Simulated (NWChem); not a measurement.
Geometry relaxation, with input and output: ZnHF (part 1 of 2)

ZnHF, SMILES [F][ZnH], computed with TPSSh/pcseg-1, RKS, dispersion D3(BJ) (NWChem 7.3.0).

The atoms were displaced at random from an optimised geometry.

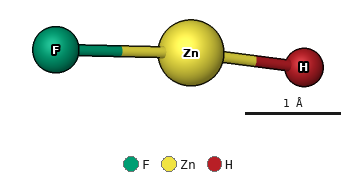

The input geometry (ball-and-stick view, seen at a tilt). Sticks mark near contacts. Bond lengths as drawn: F–Zn 1.69 Å and H–Zn 1.41 Å.

The input
```
echo
start m1
title "FHZn TPSSh"
memory 2200 mb

geometry noautosym
   F    -1.283617    0.736802   -0.599943
   Zn    0.099181   -0.022625   -0.005261
   H     1.180571   -0.728707    0.566047
end

basis spherical bse
   * library pcseg-1
end

basis "cd basis" spherical
   * library "weigend coulomb fitting"
end

dft
   xc xctpssh
   mult 1
   disp vdw 4
   grid coarse
   convergence lshift 0.1
   iterations 100
   print low
end

driver
   loose
   maxiter 30
end

task dft optimize
```

Machine: 1 thread of AMD EPYC (Zen 3), 24 GiB of memory available, shared host.

Command:
```bash
nwchem m1.nw > m1.out
```

Log
```
============================== echo of input deck ==============================
echo
start m1
title "FHZn TPSSh"
memory 2200 mb

geometry noautosym
   F    -1.283617    0.736802   -0.599943
   Zn    0.099181   -0.022625   -0.005261
   H     1.180571   -0.728707    0.566047
end

basis spherical bse
   * library pcseg-1
end

basis "cd basis" spherical
   * library "weigend coulomb fitting"
end

dft
   xc xctpssh
   mult 1
   disp vdw 4
   grid coarse
   convergence lshift 0.1
   iterations 100
   print low
end

driver
   loose
   maxiter 30
end

task dft optimize
================================================================================

             Northwest Computational Chemistry Package (NWChem) 7.3.0
             --------------------------------------------------------

           Job information
           ---------------

    nwchem branch   = 7.3.0
    use scalapack   = T
    input           = m1.nw
    prefix          = m1.
    data base       = ./m1.db
    status          = startup
    nproc           =        1

           Memory information
           ------------------

    heap     =     72089594 doubles =      550.0 Mbytes
    stack    =     72089599 doubles =      550.0 Mbytes
    global   =    144179200 doubles =     1100.0 Mbytes (distinct from heap & stack)
    total    =    288358393 doubles =     2200.0 Mbytes
    verify   = yes
    hardfail = no

           Directory information
           ---------------------

  0 permanent = .
  0 scratch   = .

                                NWChem Input Module
                                -------------------

                                    FHZn TPSSh
                                    ----------

 Scaling coordinates for geometry "geometry" by  1.889725989
 (inverse scale =  0.529177249)

          ------
          auto-z
          ------
  autoz: insufficient variables                     2                    3
     1 autoz failed with cvr_scaling = 1.2 changing to 1.3
  autoz: insufficient variables                     2                    3
     2 autoz failed with cvr_scaling = 1.3 changing to 1.4
  autoz: insufficient variables                     2                    3
     3 autoz failed with cvr_scaling = 1.4 changing to 1.5
  autoz: insufficient variables                     2                    3
     4 autoz failed with cvr_scaling = 1.5 changing to 1.6
  autoz: insufficient variables                     2                    3
     5 autoz failed with cvr_scaling = 1.6 changing to 1.7
  autoz: insufficient variables                     2                    3

 AUTOZ failed to generate good internal coordinates.
 Cartesian coordinates will be used in optimizations.

                             Geometry "geometry" -> ""
                             -------------------------

 Output coordinates in angstroms (scale by  1.889725989 to convert to a.u.)

  No.       Tag          Charge          X              Y              Z
 ---- ---------------- ---------- -------------- -------------- --------------
    1 F                    9.0000    -1.09870320     0.60620798    -0.47516125
    2 Zn                  30.0000     0.28409480    -0.15321903     0.11952075
    3 H                    1.0000     1.36548480    -0.85930103     0.69082875

      Atomic Mass
      -----------

      F                 18.998400
      Zn                63.929100
      H                  1.007825

 Effective nuclear repulsion energy (a.u.)      97.5252282373

            Nuclear Dipole moment (a.u.)
            ----------------------------
        X                 Y               Z
 ---------------- ---------------- ----------------
    -0.0000000000     0.0000000000     0.0000000000

            XYZ format geometry
            -------------------
     3
 geometry
 F                    -1.09870320     0.60620798    -0.47516125
 Zn                    0.28409480    -0.15321903     0.11952075
 H                     1.36548480    -0.85930103     0.69082875

 ==============================================================================
                                internuclear distances
 ------------------------------------------------------------------------------
       center one      |      center two      | atomic units |  angstroms
 ------------------------------------------------------------------------------
    2 Zn               |   1 F                |     3.18603  |     1.68597
    3 H                |   2 Zn               |     2.66870  |     1.41221
 ------------------------------------------------------------------------------
                         number of included internuclear distances:          2
 ==============================================================================

 ==============================================================================
                                 internuclear angles
 ------------------------------------------------------------------------------
        center 1       |       center 2       |       center 3       |  degrees
 ------------------------------------------------------------------------------
    1 F                |   2 Zn               |   3 H                |   174.84
 ------------------------------------------------------------------------------
                            number of included internuclear angles:          1
 ==============================================================================

 Summary of "ao basis" -> "" (spherical)
 ------------------------------------------------------------------------------
       Tag                 Description            Shells   Functions and Types
 ---------------- ------------------------------  ------  ---------------------
 *                          pcseg-1                   on all atoms

 Summary of "cd basis" -> "" (spherical)
 ------------------------------------------------------------------------------
       Tag                 Description            Shells   Functions and Types
 ---------------- ------------------------------  ------  ---------------------
 *                  weigend coulomb fitting           on all atoms

                           NWChem Geometry Optimization
                           ----------------------------

                                    FHZn TPSSh

 maximum gradient threshold         (gmax) =   0.004500
 rms gradient threshold             (grms) =   0.003000
 maximum cartesian step threshold   (xmax) =   0.018000
 rms cartesian step threshold       (xrms) =   0.012000
 fixed trust radius                (trust) =   0.300000
 maximum step size to saddle      (sadstp) =   0.100000
 energy precision                  (eprec) =   5.0D-06
 maximum number of steps          (nptopt) =   30
 initial hessian option           (inhess) =    0
 line search option               (linopt) =    1
 hessian update option            (modupd) =    1
 saddle point option              (modsad) =    0
 initial eigen-mode to follow     (moddir) =    0
 initial variable to follow       (vardir) =    0
 follow first negative mode     (firstneg) =    T
 apply conjugacy                    (opcg) =    F
 source of zmatrix                         =

          -------------------
          Energy Minimization
          -------------------

 Using diagonal initial Hessian

          --------
          Step   0
          --------

                         Geometry "geometry" -> "geometry"
                         ---------------------------------

 Output coordinates in angstroms (scale by  1.889725989 to convert to a.u.)

  No.       Tag          Charge          X              Y              Z
 ---- ---------------- ---------- -------------- -------------- --------------
    1 F                    9.0000    -1.09870320     0.60620798    -0.47516125
    2 Zn                  30.0000     0.28409480    -0.15321903     0.11952075
    3 H                    1.0000     1.36548480    -0.85930103     0.69082875

      Atomic Mass
      -----------

      F                 18.998400
      Zn                63.929100
      H                  1.007825

 Effective nuclear repulsion energy (a.u.)      97.5252282373

            Nuclear Dipole moment (a.u.)
            ----------------------------
        X                 Y               Z
 ---------------- ---------------- ----------------
    -0.0000000000     0.0000000000     0.0000000000

                                 NWChem DFT Module
                                 -----------------

                                    FHZn TPSSh

                      Basis "ao basis" -> "ao basis" (spherical)
                      -----
  [basis functions not shown]

 Summary of "ao basis" -> "ao basis" (spherical)
 ------------------------------------------------------------------------------
       Tag                 Description            Shells   Functions and Types
 ---------------- ------------------------------  ------  ---------------------
 F                          pcseg-1                  6       14   3s2p1d
 Zn                         pcseg-1                 11       31   5s3p2d1f
 H                          pcseg-1                  3        5   2s1p

                      Basis "cd basis" -> "cd basis" (spherical)
                      -----
  [basis functions not shown]

 Summary of "cd basis" -> "cd basis" (spherical)
 ------------------------------------------------------------------------------
       Tag                 Description            Shells   Functions and Types
 ---------------- ------------------------------  ------  ---------------------
 F                  weigend coulomb fitting         15       49   6s4p3d1f1g
 Zn                 weigend coulomb fitting         23       89   8s5p5d2f3g
 H                  weigend coulomb fitting          5       11   3s1p1d

  Caching 1-el integrals
   Time after variat. SCF:      0.7
   Time prior to 1st pass:      0.8

           Memory utilization after 1st SCF pass:
           Heap Space remaining (MW):       38.27            38267266
          Stack Space remaining (MW):       71.82            71815036

   convergence    iter        energy       DeltaE   RMS-Dens  Diis-err    time
 ---------------- ----- ----------------- --------- --------- ---------  ------
 d= 0,ls=0.0,diis     1  -1879.5337159938 -1.98D+03  3.21D-02  6.55D-01     1.5
 d= 0,ls=0.0,diis     2  -1879.2884349512  2.45D-01  1.92D-02  3.62D+00     2.1
 d= 0,ls=0.0,diis     3  -1879.6151734235 -3.27D-01  2.50D-03  1.93D-02     2.8
 d= 0,ls=0.0,diis     4  -1879.6152659326 -9.25D-05  1.30D-03  1.89D-02     3.5
 d= 0,ls=0.0,diis     5  -1879.6167154884 -1.45D-03  1.68D-04  1.62D-04     4.1
  Resetting Diis
 d= 0,ls=0.0,diis     6  -1879.6167316146 -1.61D-05  2.76D-05  4.33D-06     4.8
 d= 0,ls=0.0,diis     7  -1879.6167320429 -4.28D-07  6.70D-06  1.17D-07     5.4

         Total DFT energy =    -1879.616732042862
      One electron energy =    -2816.822664202574
           Coulomb energy =      921.694145276207
    Exchange-Corr. energy =      -82.012557995102
 Nuclear repulsion energy =       97.525228237289

    Dispersion correction =       -0.000883358681

 Numeric. integr. density =       39.999949491944

     Total iterative time =      4.7s

  int_init: cando_txs set to always be  F
  intd_init: cando_txs set to always be  F

                         DFT ENERGY GRADIENTS

    atom               coordinates                        gradient
                 x          y          z           x          y          z
   1 F      -2.076248   1.145567  -0.897925    0.035634  -0.021412   0.017069
   2 Zn      0.536861  -0.289542   0.225861   -0.005364   0.003995  -0.003301
   3 H       2.580392  -1.623843   1.305477   -0.030270   0.017417  -0.013768

@ ---- ---------------- -------- -------- -------- -------- -------- --------
@    0   -1879.61673204  0.0D+00  0.03563  0.01968  0.00000  0.00000      7.3

                                 NWChem DFT Module
                                 -----------------

                                    FHZn TPSSh

  Caching 1-el integrals
   Time after variat. SCF:      7.4
   Time prior to 1st pass:      7.5

           Memory utilization after 1st SCF pass:
           Heap Space remaining (MW):       38.27            38267266
          Stack Space remaining (MW):       71.82            71815484

   convergence    iter        energy       DeltaE   RMS-Dens  Diis-err    time
 ---------------- ----- ----------------- --------- --------- ---------  ------
 d= 0,ls=0.0,diis     1  -1879.6209974307 -1.97D+03  1.70D-03  1.76D-02     8.2
 d= 0,ls=0.0,diis     2  -1879.6215900544 -5.93D-04  1.09D-03  2.81D-03     8.8
 d= 0,ls=0.0,diis     3  -1879.6214196895  1.70D-04  6.46D-04  5.02D-03     9.5
 d= 0,ls=0.0,diis     4  -1879.6218126529 -3.93D-04  5.31D-05  1.14D-05    10.1
 d= 0,ls=0.0,diis     5  -1879.6218139468 -1.29D-06  1.30D-05  1.26D-06    10.8
 d= 0,ls=0.0,diis     6  -1879.6218140366 -8.99D-08  3.81D-06  1.64D-07    11.4

         Total DFT energy =    -1879.621814036603
      One electron energy =    -2811.717206929594
           Coulomb energy =      919.160156045732
    Exchange-Corr. energy =      -81.994440057234
 Nuclear repulsion energy =       94.930554721612

    Dispersion correction =       -0.000877817119

 Numeric. integr. density =       40.000080713070

     Total iterative time =      3.9s

 Line search:
     step= 1.00 grad=-7.2D-03 hess= 2.1D-03 energy=  -1879.621814 mode=downhill
 new step= 1.71                   predicted energy=  -1879.622875

          --------
          Step   1
          --------

                         Geometry "geometry" -> "geometry"
                         ---------------------------------

 Output coordinates in angstroms (scale by  1.889725989 to convert to a.u.)

  No.       Tag          Charge          X              Y              Z
 ---- ---------------- ---------- -------------- -------------- --------------
    1 F                    9.0000    -1.13529231     0.66671111    -0.52916625
    2 Zn                  30.0000     0.22962088    -0.20593486     0.17435254
    3 H                    1.0000     1.45654783    -0.86708833     0.69000196

      Atomic Mass
      -----------

      F                 18.998400
      Zn                63.929100
      H                  1.007825

 Effective nuclear repulsion energy (a.u.)      93.0446144244

            Nuclear Dipole moment (a.u.)
            ----------------------------
        X                 Y               Z
 ---------------- ---------------- ----------------
    -3.5384296809    -1.9742613350     2.1884575836

                                 NWChem DFT Module
                                 -----------------

                                    FHZn TPSSh

  Caching 1-el integrals
   Time after variat. SCF:     11.5
   Time prior to 1st pass:     11.6

           Memory utilization after 1st SCF pass:
           Heap Space remaining (MW):       38.27            38267266
          Stack Space remaining (MW):       71.82            71816828
```

Run time: the NWChem run behind this (3 atoms in its input) took 39 s of wall time on one thread of AMD EPYC 7B13 (Zen 3). The machine was shared, so the time is rough.
